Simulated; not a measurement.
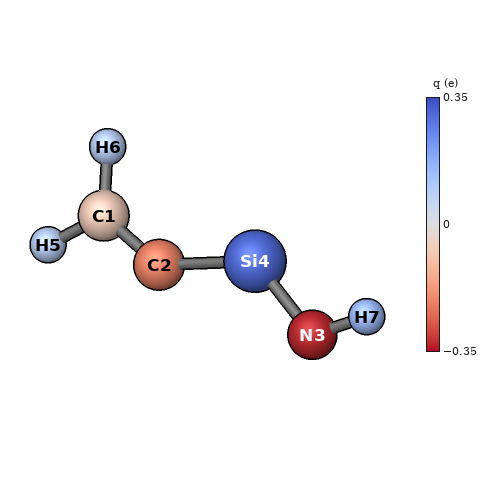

Atoms are coloured by their Mulliken charges. The geometry was computed by an optimisation with PBE-D4/def2-SVP. No frequency run is at hand to confirm it as a minimum. Level of theory: RKS PBE-D4/def2-SVP.

### Which atom carries the highest charge (most positive or least negative)?

Si4 (0.30 e).

### And the lowest?

N3 (−0.32 e).

Give the Mulliken charges atom by atom.

```csv
atom,value (e)
C1,−0.06
C2,−0.21
N3,−0.32
Si4,0.30
H5,0.08
H6,0.08
H7,0.13
```

Mulliken values depend strongly on the basis set and can even reverse the polarity of a bond.

Time and hardware: the run behind this (7 atoms in its input) took 17 s on 2 threads of Arm Neoverse V2. The host was shared, so the time is rough. The program was a development build.
